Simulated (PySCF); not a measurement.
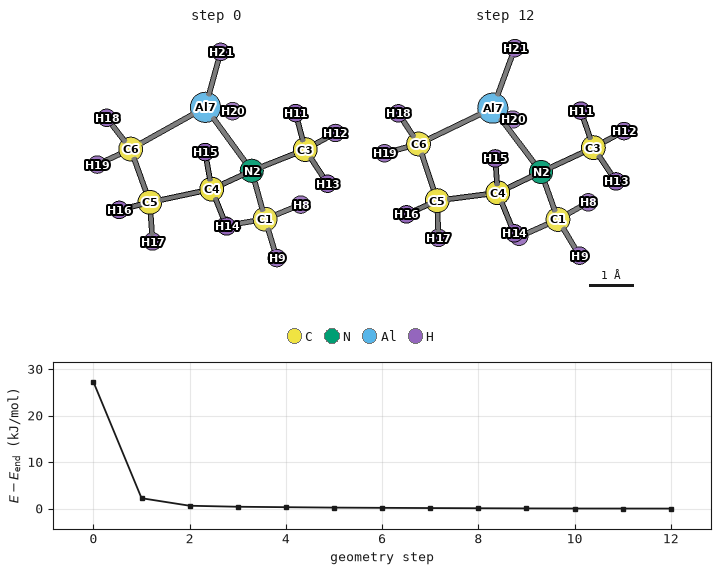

First and last geometry of a relaxation of C5H14AlN, with the history of the run. A ball-and-stick model, seen at a tilt.

The start comes from GFN2-xTB. Its atoms were then displaced at random by about 0.01 Å.

All numbers below come from PySCF 2.14.0, density-fitted response routines, PBE0-D3(BJ)/def2-SVP geometry optimisation, gas phase. 

### What do the curves and the structures tell?

It converged. An H atom moves most after the best rigid fit: 0.32 Å. Largest moves by element: H 0.32 Å, C 0.16 Å, Al 0.05 Å, N 0.03 Å. Among the contacts that change: Al–H 1.543 → 1.608 Å, C–N 1.436 → 1.483 Å, Al–N 2.055 → 2.100 Å, C–H 1.062 → 1.105 Å. Bond angles that change, for instance: Al–C–H 123.6° → 115.2°, N–C–H 114.1° → 109.6°, C–Al–H 124.3° → 120.4°. The energy falls by 27.2 kJ/mol in 12 geometry steps. The run took 7.6 min on 1 thread of Intel(R) Xeon(R) Processor @ 2.50GHz, with other jobs on the host.

```csv
step,"E − E(0), kJ/mol"
0,0.00
1,-24.99
2,-26.61
3,-26.83
4,-26.92
5,-27.01
6,-27.06
7,-27.11
8,-27.15
9,-27.18
10,-27.21
11,-27.21
12,-27.22
```
